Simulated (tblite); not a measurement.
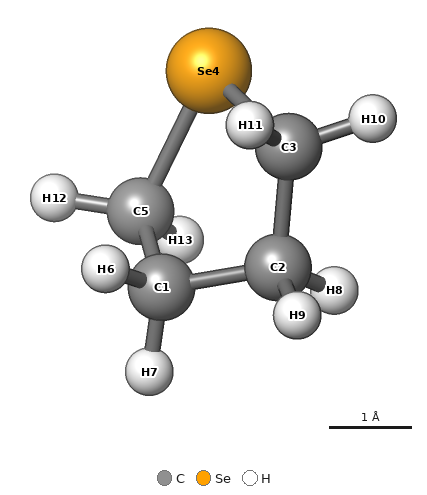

The starting structure (ball-and-stick view, seen at a tilt; atoms are numbered from 1 in the order of the input).

**Run report: C₄H₈Se, molecular dynamics**

- system: C₄H₈Se (selenacyclopentane), SMILES C1CC[Se]C1
- method: GFN2-xTB Langevin dynamics, gas phase (tblite 0.8.0)

### What the program printed
```
t/fs     T/K   E - E0/eV
     0.0    315.4     0.0000
   525.0    221.2     0.2458
  1050.0    280.5     0.5177
  1575.0    345.5     0.6425
  2100.0    384.2     0.3602
  2625.0    261.3     0.5009
  3150.0    365.3     0.3028
  3675.0    346.3     0.7729
  4200.0    296.6     0.8087
  4725.0    292.2     0.4580
  5250.0    306.7     0.5387
  5775.0    214.3     0.7223
  6300.0    387.0     0.3042
  6825.0    292.6     0.5363
  7350.0    498.8     0.5447
  7875.0    363.7     0.3862
  8400.0    305.9     0.5186
  8925.0    419.0     0.4387
  9450.0    389.4     0.3454
  9975.0    377.0     0.5317
 10500.0    381.9     0.3288
 11025.0    411.6     0.3945
 11550.0    232.6     0.4891
 12075.0    440.8     0.4574
 12600.0    445.3     0.3276
```

### Trajectory as extended XYZ (Å, eV, eV/Å), 17 of the 25 frames kept, from step=0 to step=8400
```
13
Properties=species:S:1:pos:R:3:forces:R:3 step=0 time_fs=0.0 energy=-430.38312 temperature=315.4
C     0.6386    0.1398   -0.8056    0.0000  -0.0010   0.0000
C    -0.5753   -0.7210   -0.4741    0.0000   0.0000   0.0000
C    -1.3984    0.0365    0.5532    0.0000  -0.0010  -0.0010
Se   -0.0962    0.8339    1.8134    0.0030   0.0010   0.0000
C     1.3400    0.4536    0.5045    0.0010   0.0000  -0.0010
H     0.3070    1.0655   -1.2808   -0.0020  -0.0010   0.0000
H     1.3185   -0.3739   -1.4875    0.0010   0.0000   0.0010
H    -0.2403   -1.6720   -0.0543    0.0000   0.0000   0.0000
H    -1.1735   -0.9277   -1.3632    0.0000   0.0000   0.0000
H    -2.0835   -0.6014    1.1095   -0.0010   0.0000  -0.0010
H    -1.9573    0.8552    0.0967   -0.0020   0.0010   0.0010
H     1.9995    1.3178    0.4420    0.0010   0.0000   0.0010
H     1.9034   -0.4044    0.8753    0.0000   0.0010   0.0000
13
Properties=species:S:1:pos:R:3:forces:R:3 step=700 time_fs=1050.0 energy=-429.86538 temperature=280.5
C     1.3703   -0.0312    1.6425    0.1770  -0.2560   0.7360
C    -0.1355   -0.2630    1.9417    1.1970   1.3910   0.1460
C    -0.8329    1.0887    2.1043    0.4630   0.8330   1.4330
Se    0.5493    2.3842    2.9102    0.4260  -1.0200  -0.2950
C     1.9474    0.8587    2.7605   -2.1290   0.4160  -1.0790
H     1.5251    0.3879    0.6878   -0.3050   1.3970  -1.1370
H     1.9830   -0.9237    1.4816   -0.3260  -0.5550   0.9370
H    -0.1619   -0.7389    2.9057   -0.2570  -0.4960   0.2840
H    -0.6482   -0.8174    1.1950   -0.1970  -0.6500  -0.5980
H    -1.5853    1.0189    2.9261    0.1450   0.1700  -0.9740
H    -1.1550    1.6966    1.2509   -0.1600  -0.8640   0.0260
H     2.8935    1.2954    2.5904    0.8480   0.3350  -0.3490
H     1.8790    0.4244    3.7213    0.1180  -0.7000   0.8700
13
Properties=species:S:1:pos:R:3:forces:R:3 step=1050 time_fs=1575.0 energy=-429.74061 temperature=345.5
C     1.2411    0.7284    2.5191   -0.1360  -0.1660  -0.0670
C    -0.1095    0.8902    3.2178    0.1030  -0.6520  -1.7580
C    -0.9927    1.8702    2.3850   -0.5340  -0.5260   0.5840
Se    0.2264    3.2945    1.5811   -1.1080  -0.9700   0.2680
C     1.6901    2.0997    2.0403    1.0740   0.0750   0.4410
H     1.1586    0.1504    1.5813   -0.0630  -0.2290   0.6380
H     1.8912    0.2076    3.2767   -0.0610   0.6360  -1.1140
H     0.2063    1.2733    4.1750   -0.8750   0.2470   0.4540
H    -0.5384   -0.1450    3.2603   -0.1060   1.0830   0.3480
H    -1.7042    2.2847    3.1241    0.2050   0.3090  -0.6600
H    -1.6040    1.4165    1.5390    1.0040   0.2910   1.0050
H     2.3701    1.9314    1.2363    0.2870   0.0950  -1.1650
H     2.2768    2.7277    2.6936    0.2100  -0.1910   1.0270
13
Properties=species:S:1:pos:R:3:forces:R:3 step=1400 time_fs=2100.0 energy=-430.02295 temperature=384.2
C     2.1792    2.9275    3.6425   -0.0810  -1.8150   0.1210
C     0.7363    2.6810    4.1782    1.1970  -1.2760  -1.1550
C    -0.1988    2.5052    2.9849   -0.4870   0.0260  -0.1030
Se    0.5307    3.5268    1.3880    0.2170  -0.2580   1.0940
C     2.1108    3.9862    2.6103   -1.1630   0.9460  -0.8290
H     2.5287    2.0129    3.0643   -0.2420   0.6480   1.0310
H     2.9033    3.1630    4.4610   -0.5890  -0.1910  -0.6230
H     0.5063    3.5416    4.7056   -0.7710   1.6880   1.0750
H     0.6561    1.8211    4.8658    0.1910   0.2190  -0.4020
H    -1.2385    2.8248    3.2383    0.7510  -0.1050  -0.3710
H    -0.2277    1.4757    2.6187   -0.0170   0.0240   0.2060
H     2.9846    3.9659    1.9797    0.2380   0.5160  -0.1170
H     1.7744    4.9867    2.9466    0.7560  -0.4230   0.0740
13
Properties=species:S:1:pos:R:3:forces:R:3 step=2100 time_fs=3150.0 energy=-430.08035 temperature=365.3
C     1.3598    4.5488    4.3481    0.2020   0.9590   1.2590
C     0.6695    3.2546    4.6948    0.3120  -1.1110   0.1940
C     1.0000    2.2831    3.5705   -0.0260   0.6080  -0.5300
Se    0.4793    3.3257    1.9628    0.2150  -0.0330  -0.0290
C     1.0013    4.9850    2.9619    1.0770  -0.3550  -1.5730
H     2.4383    4.4832    4.5025    0.0830  -0.4200  -0.3120
H     1.0801    5.3845    5.0009   -0.2730  -0.2150   0.2980
H    -0.4102    3.3465    4.7885   -0.1420   0.3250  -0.2760
H     0.9781    2.7496    5.6126    0.3620   0.4840   0.2840
H     0.3614    1.4313    3.5864   -0.3910  -0.7790   0.0480
H     2.0507    1.9570    3.4967   -0.3400   0.3650   0.1280
H     1.9320    5.3493    2.4007   -1.4790   0.0760   0.6820
H     0.1331    5.6467    2.9305    0.4010   0.0970  -0.1740
13
Properties=species:S:1:pos:R:3:forces:R:3 step=2800 time_fs=4200.0 energy=-429.57439 temperature=296.6
C     2.1096    4.4811    2.9930   -0.5550   0.1290   1.1290
C     1.0509    3.3998    3.3239    0.3210  -1.2600  -0.6670
C     0.5172    2.6007    2.0541    0.4840   2.1580   0.0590
Se    0.8479    4.0050    0.5382   -0.0190  -0.4360   0.6040
C     1.7117    5.3087    1.8204   -2.8560   0.9480  -0.2460
H     2.9073    3.8995    2.6312    1.8280  -0.3710   0.3280
H     2.2765    5.1777    3.9039    0.1700  -1.3970  -1.3210
H     0.2246    3.8710    3.7636   -1.4010   0.7860   0.4510
H     1.3969    2.6884    4.1074    0.2330   0.3280  -0.6720
H    -0.5891    2.5161    2.1192    0.9210  -0.3920  -0.1360
H     1.0672    1.7128    1.6960   -0.4230   0.4510   0.6310
H     2.4699    5.8470    1.2245   -0.3460  -0.2320   0.7070
H     0.8140    5.9924    2.1591    1.6430  -0.7110  -0.8670
13
Properties=species:S:1:pos:R:3:forces:R:3 step=3150 time_fs=4725.0 energy=-429.92508 temperature=292.2
C     1.0131    2.8274    2.6326   -0.0360   0.1130   1.6600
C    -0.1616    2.0056    2.1264   -0.5610   1.6200  -1.2060
C    -0.1730    2.2157    0.5826   -0.9560   0.2780   0.3900
Se    0.3762    4.1410    0.1890   -0.7730  -1.0530  -0.4070
C     1.3407    4.0911    1.8278    0.2660   0.2700   1.2620
H     1.8605    2.1876    2.5418    0.8580  -0.5090   0.1470
H     0.8686    3.0460    3.7535    0.2600  -0.0820  -1.5190
H    -1.1264    2.4245    2.5124    0.7350  -0.4450  -0.1810
H    -0.0485    0.9684    2.4135   -0.1310  -0.1010  -0.1040
H    -1.2067    2.1356    0.2402    0.0250  -0.0160  -0.2030
H     0.4170    1.5413   -0.0241    0.4100  -0.0510   0.2200
H     2.4006    4.1771    1.6077    0.3080  -0.3220  -0.0710
H     1.1360    4.9752    2.4256   -0.4050   0.2970   0.0110
13
Properties=species:S:1:pos:R:3:forces:R:3 step=3500 time_fs=5250.0 energy=-429.84441 temperature=306.7
C     0.7629    1.7595    2.1128   -1.7370   0.8990  -0.2390
C    -0.3348    1.4172    1.0678   -1.2290  -1.5090   0.9390
C    -0.1036    2.0627   -0.2479    1.3480   0.8840  -0.6240
Se    0.3576    3.9232    0.3067    0.2220   0.1900  -0.0610
C     1.2376    3.1899    1.8754    1.4430   0.1360   1.1050
H     1.5762    1.0959    2.0942    1.0620  -0.9630  -0.5940
H     0.3660    1.6431    3.1181   -0.3780   0.1670   0.1120
H    -1.3936    1.7452    1.3678    1.5180  -0.3300   0.1890
H    -0.3646    0.2965    1.0133   -0.1220   0.7480  -0.2210
H    -0.9393    2.2607   -0.8718   -1.1860  -0.3090  -0.2900
H     0.6525    1.6465   -0.9430    0.1140   0.0840   0.7730
H     2.3388    3.1884    1.7158   -0.4340  -0.0310  -0.3800
H     1.1709    3.7919    2.8078   -0.6220   0.0330  -0.7080
13
Properties=species:S:1:pos:R:3:forces:R:3 step=4200 time_fs=6300.0 energy=-430.07895 temperature=387.0
C     1.3136    1.9681    2.1893    1.2580  -0.3380   2.1130
C     0.1221    1.1604    1.8099    0.0220  -0.8570  -1.1140
C    -0.1105    1.4360    0.2916    0.4240   0.2310   1.5400
Se    0.2874    3.3702    0.1083   -0.7150   0.1670  -1.0840
C     1.1578    3.4062    1.8185    0.5670   1.1700   0.0190
H     2.1652    1.4261    1.7740    0.3270   0.6580  -0.4160
H     1.4960    1.9340    3.2911   -0.2150  -0.1070  -0.4080
H    -0.7505    1.4752    2.3584   -0.3410  -0.1410   0.2320
H     0.4061    0.0928    2.0130   -0.8150   0.7240  -0.2690
H    -1.1281    1.2418    0.0315   -0.5060  -0.1340  -0.4140
H     0.5951    0.9182   -0.3354    0.1160  -0.3260  -0.2080
H     2.1047    3.9704    1.6560   -0.3540  -0.4920   0.3300
H     0.5505    4.0048    2.5358    0.2320  -0.5540  -0.3200
13
Properties=species:S:1:pos:R:3:forces:R:3 step=4900 time_fs=7350.0 energy=-429.83839 temperature=498.8
C    -0.0759    2.0572    4.9189   -0.5740   0.1120  -1.1240
C    -1.6156    1.9371    4.7829    1.2310  -2.2150  -1.6560
C    -2.1035    1.9426    3.2997    0.2420  -0.2250   0.4970
Se   -0.6252    2.9527    2.3030   -0.7090  -0.6820   0.0970
C     0.4251    3.1079    3.9669    0.5540   0.3740  -0.6060
H     0.4403    1.1677    4.5613   -0.3340  -0.4830   0.6450
H     0.1222    2.3298    5.9376    0.4940  -0.1790   0.4400
H    -2.1175    2.5607    5.4311   -0.9260   2.0720   0.8190
H    -1.8449    0.9668    5.1866   -0.2290  -0.8450   0.1270
H    -3.0225    2.5447    3.2085    0.3690  -0.3160  -0.1100
H    -2.3100    0.8735    2.9115    0.6430   1.7330   0.3490
H     1.4979    3.0248    3.6775   -0.6440  -0.1150   0.3030
H     0.2623    4.0952    4.3451   -0.1160   0.7680   0.2180
13
Properties=species:S:1:pos:R:3:forces:R:3 step=5250 time_fs=7875.0 energy=-429.99690 temperature=363.7
C     0.9384    3.8379    4.8294   -0.2010  -1.8610   0.0540
C    -0.5459    3.3749    4.9969    1.9000  -0.5610  -0.8130
C    -0.6601    2.1888    4.0274   -0.2910   0.0740   1.0710
Se    0.2885    2.5489    2.3689    0.6250   0.2450   0.0960
C     1.0851    4.1140    3.3665    0.2890   0.1590  -0.6810
H     1.6874    3.0125    5.0916   -1.1230   0.9770   0.0920
H     1.0811    4.6963    5.4384    0.4950   0.7450   0.3980
H    -1.2145    4.1622    4.7180   -0.2840   0.5580  -0.1950
H    -0.7469    3.0892    6.0116   -0.1380  -0.3050   0.4260
H    -1.7120    2.0296    3.8214   -0.0720  -0.5840  -0.0930
H    -0.1419    1.3423    4.5014   -0.5170  -0.0960  -0.2480
H     2.1085    4.4072    3.0328   -0.8790  -0.3480   0.1160
H     0.3186    4.8178    3.0936    0.1980   0.9970  -0.2230
13
Properties=species:S:1:pos:R:3:forces:R:3 step=5600 time_fs=8400.0 energy=-429.86452 temperature=305.9
C     1.6920    4.9802    4.4928    2.2280  -2.1780   0.8210
C     0.6976    4.0999    5.2356   -1.3390   1.6580   0.8770
C     0.8505    2.6226    4.9671    2.3090   0.6360   0.9550
Se    1.6696    2.5502    3.1880    0.0960  -1.6530  -0.2780
C     1.6509    4.4393    3.0822    0.0880   1.3240  -0.2640
H     2.7530    4.7974    4.8900   -1.1350   0.1800  -0.3410
H     1.4824    6.0017    4.6705   -0.3180   0.9770  -0.3370
H    -0.2556    4.5134    4.7753    0.3680  -0.8350   1.1260
H     0.7895    4.3321    6.3496   -0.6030  -0.3440  -1.2790
H    -0.0076    2.0204    5.1088   -0.8730  -0.3660  -0.1600
H     1.6555    2.2550    5.6678   -0.6620   0.0170  -0.5240
H     2.5278    4.7631    2.5170   -0.3160   0.1120  -0.3040
H     0.6979    4.6768    2.6061    0.1580   0.4730  -0.2920
13
Properties=species:S:1:pos:R:3:forces:R:3 step=6300 time_fs=9450.0 energy=-430.03775 temperature=389.4
C    -0.2655    3.9592    4.8189   -1.7100  -0.3850  -0.6750
C    -0.0278    2.4209    4.8799    0.0230   1.3610   0.9200
C     1.2103    2.0843    4.1353   -0.5470  -1.1800  -1.8860
Se    1.2105    3.2273    2.5083   -0.1550   0.6070   0.1960
C    -0.2203    4.4080    3.3423   -0.1230  -1.6870   0.3790
H     0.4449    4.5447    5.3360    0.7300   0.3160   0.8980
H    -1.3200    4.1496    5.2105    1.3110   0.0080  -0.2450
H    -0.8727    2.0360    4.3615   -0.7440  -0.8090  -0.0790
H     0.0739    2.0497    5.9232   -0.4290   0.2610  -0.5930
H     1.2273    1.0309    3.7446   -0.0890   0.7230   0.4120
H     2.0814    2.2384    4.6872    1.4500   0.4450   0.7990
H    -0.1064    5.4540    3.1584    0.5620   0.4970   0.1070
H    -1.1352    4.1055    2.8487   -0.2800  -0.1570  -0.2330
13
Properties=species:S:1:pos:R:3:forces:R:3 step=7000 time_fs=10500.0 energy=-430.05434 temperature=381.9
C     0.7334    4.5680    3.8200    0.9380  -0.4140   0.4210
C     1.1201    3.1598    4.2718   -1.4220  -1.0740   0.0940
C     2.3795    2.7031    3.5995    0.6040  -0.3880  -0.0530
Se    2.5742    3.6702    1.8872    0.9360  -0.3340  -0.0020
C     1.0188    4.6937    2.3610   -1.2520  -0.8240  -1.3020
H     1.3373    5.3118    4.3845   -0.6830  -0.3530  -0.1980
H    -0.3241    4.6151    3.9394   -0.7060   0.8170   0.5440
H     0.2968    2.4082    4.0441    0.6580   0.9590   0.0060
H     1.2052    3.1507    5.3603    0.2090  -0.0770  -0.0040
H     2.4495    1.6207    3.4137   -0.1990   0.3240   0.0360
H     3.2185    2.9804    4.2161    0.5930   0.1220   0.1250
H     1.0916    5.7019    2.0127    0.1290   0.6290  -0.1860
H     0.2269    4.1725    1.7535    0.1970   0.6140   0.5200
13
Properties=species:S:1:pos:R:3:forces:R:3 step=7350 time_fs=11025.0 energy=-429.98867 temperature=411.6
C     1.2415    5.6612    3.0617    1.6390  -1.0780  -1.3570
C     1.2404    4.3121    3.7803    0.1760   0.5050  -0.7360
C     2.5040    3.5504    3.5326    1.5380   2.5000  -0.6190
Se    2.9181    3.8421    1.5857   -0.3010  -0.2060   0.2750
C     1.6222    5.3602    1.5798   -1.0650  -1.6800   1.7920
H     2.0453    6.2524    3.5059   -0.3320   0.2830   0.0240
H     0.2821    6.1241    3.0760   -0.4700   0.5000   0.2430
H     0.4701    3.6643    3.4210   -0.9700  -0.0790  -0.0200
H     1.1514    4.5804    4.7915   -0.4040  -0.2890   1.6130
H     2.4337    2.5573    3.7946   -0.1330  -2.1380   0.2660
H     3.3921    3.9926    4.0309   -0.4480  -0.1400   0.0000
H     2.1340    6.1128    1.0955    0.5560   1.7050  -1.0550
H     0.7078    5.0152    1.0964    0.2140   0.1160  -0.4270
13
Properties=species:S:1:pos:R:3:forces:R:3 step=7700 time_fs=11550.0 energy=-429.89400 temperature=232.6
C     1.7012    4.8234    1.5300    0.0650   1.9160   1.5800
C     2.3081    4.1420    2.7994    0.2390   1.1350  -0.0110
C     3.8108    4.5335    2.8251   -0.0570  -1.0410   2.0830
Se    4.4202    4.4349    0.9966    0.2470   0.0490  -0.2290
C     2.5603    4.5380    0.3273   -0.0020   0.0760  -1.6470
H     1.7521    5.9499    1.7597    0.0110  -1.2380  -0.4250
H     0.6292    4.6293    1.4119    0.3430  -0.3820  -0.1390
H     2.1652    3.0989    2.7254    0.1230  -1.3140  -0.2860
H     1.8297    4.4215    3.7687    0.1750   0.2410  -0.8400
H     4.4713    3.8828    3.5222   -1.0700   0.2190  -1.2990
H     3.9292    5.4800    3.3602   -0.0810   0.5320  -0.8110
H     2.5710    5.3400   -0.4864   -0.2320  -0.6290   1.1760
H     2.2964    3.6106   -0.2498    0.2400   0.4350   0.8480
13
Properties=species:S:1:pos:R:3:forces:R:3 step=8400 time_fs=12600.0 energy=-430.05554 temperature=445.3
C     3.8401    5.8761    0.4701   -0.3680  -0.5840  -0.6800
C     3.4918    5.1382    1.7706    0.7800  -0.5140  -1.4340
C     4.6317    4.0977    1.9590   -1.6330   0.7450   0.3710
Se    5.0512    3.3282    0.2371    0.5590  -0.1010  -0.1610
C     4.1062    4.7890   -0.6451   -0.6870   1.0980   0.8570
H     4.7975    6.3508    0.5538    0.3610   0.6860   0.3190
H     3.0365    6.6233    0.2420    0.7560  -0.7130  -0.2200
H     2.5171    4.6869    1.5658    0.1280  -0.2170   0.4990
H     3.4783    5.7705    2.6400   -0.2450   0.3410   0.1820
H     4.2344    3.3263    2.5792   -0.0470  -0.8300   0.5710
H     5.4251    4.5854    2.4960    0.7650   0.0520  -0.1970
H     4.6511    5.1907   -1.4874    0.3970   0.1560  -0.0280
H     3.2131    4.3538   -1.0485   -0.7670  -0.1200  -0.0810
```

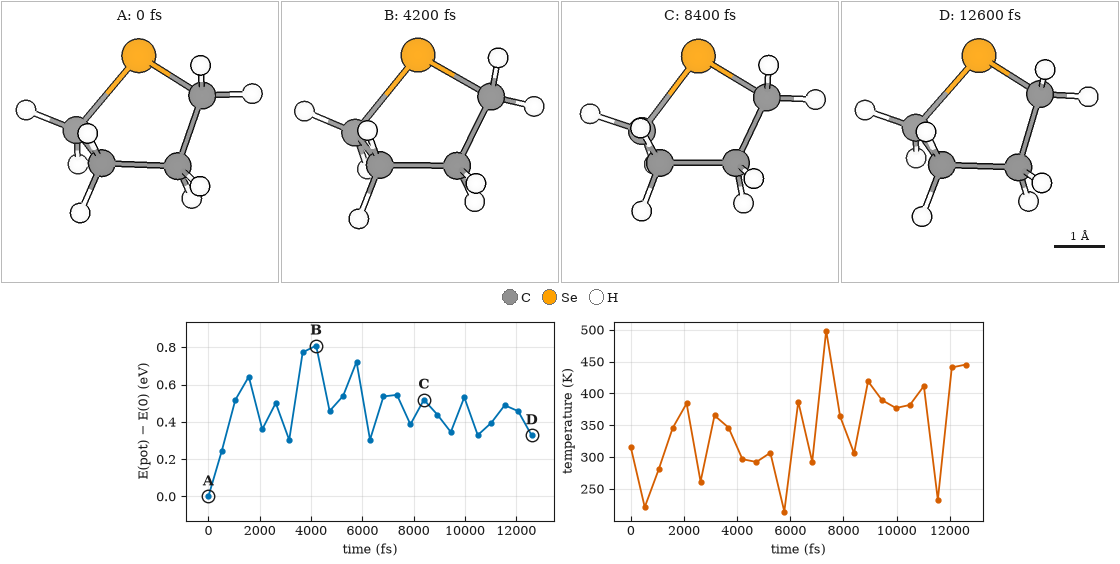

Frames of the molecular dynamics (ball-and-stick, seen at a tilt) above the curves, on which the letters mark them. The trajectory kept here has 25 frames over 12600 fs. The temperature starts at 315 K, ranges from 214 to 499 K and averages 380 K over the second half. The potential energy ends 0.328 eV above its first value. After an unweighted best fit of the last frame on the first, the root-mean-square displacement is 0.08 Å.

This output came from the following input.

### Input
```
{"job": {"dt": 1.5, "steps": 8000, "equilibration": 400, "friction": 0.005, "h_mass": 4.0, "temperature": 350, "xc": "GFN2-xTB", "basis": "xTB", "kind": "md"}, "charge": 0, "multiplicity": 1}
C      0.638598     0.139793    -0.805631
C     -0.575259    -0.721047    -0.474141
C     -1.398442     0.036530     0.553162
Se    -0.096242     0.833939     1.813421
C      1.340047     0.453567     0.504505
H      0.307018     1.065536    -1.280841
H      1.318454    -0.373938    -1.487460
H     -0.240332    -1.671993    -0.054295
H     -1.173502    -0.927724    -1.363180
H     -2.083469    -0.601351     1.109547
H     -1.957317     0.855241     0.096733
H      1.999492     1.317836     0.441955
H      1.903402    -0.404445     0.875314
```

The first line tells a small driver script what to run in tblite; the rest is the geometry in Å.

Launch command:
```bash
OMP_NUM_THREADS=1 python <driver script> task.json out
```

### Results in brief

```tsv
quantity	value
outcome	finished
mean temperature over the second half	380 K
trajectory	25 frames kept, 12600 fs
hardware	1 CPU thread, shared host
wall time	58 s
peak memory	0.6 GiB
```

Hardware: one thread of Arm Neoverse N1. The machine was shared with other jobs.
